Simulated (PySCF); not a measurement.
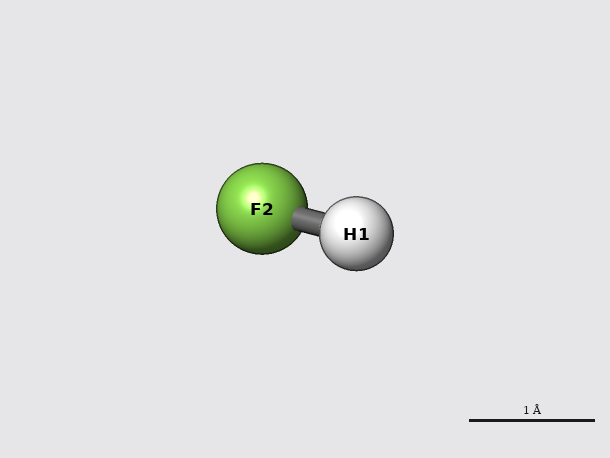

The atoms are numbered. The geometry was computed by an optimisation with PBE0-D4/def2-TZVP. No frequency run is at hand to confirm it as a minimum.

Which atoms are bonded, and how long are the bonds?

```tsv
bond	length (Å)
H1–F2	0.920
```

The PBE0-D4/def2-TZVP relaxation behind this (2 atoms in its input) took 2.7 s of wall time on 4 threads of Arm Neoverse N1. The host was shared with other jobs.
